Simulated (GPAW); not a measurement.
# Band structure of WO₂

A single layer of WO₂ with a hexagonal cell, 2.4 Å from its lowest to its highest nuclei; a = 2.782 Å in the plane. These bands were calculated in GPAW with the LDA functional (a plane-wave cutoff of 600 eV). Dots are the computed points. Zero is the top of the valence band.

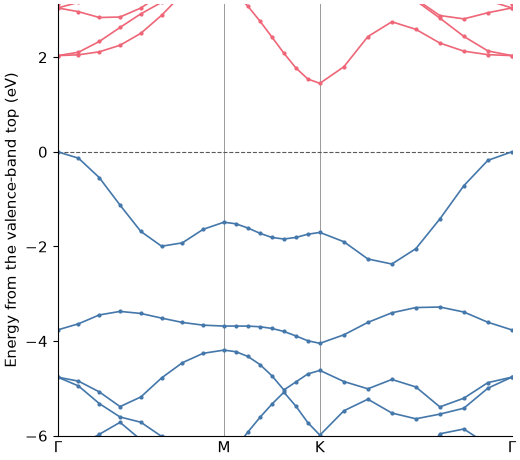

**Where on the path does the valence band peak?** At Γ.

**Where does the lowest empty state lie?** At K.

**Is the gap on this path direct, and how large is it?** Indirect, 1.45 eV; the smallest vertical gap is 2.03 eV.

LDA as a rule gives too small a gap, so the measured one is probably larger. Spin–orbit coupling is left out.

Wall times in the study that this comes from, which may hold more runs than are used here (GPAW, LDA, WO2, 3 atoms, cutoff 600 eV), all on 8 MPI ranks of Arm Neoverse V1, shared host:

| run | k-mesh | wall time |
| --- | --- | --- |
| SCF | 15×15×1 | 8 s |
| bands | – | 7.9 s |

Each time is that of one step. Some steps read the files of earlier runs, which need not all be listed here.
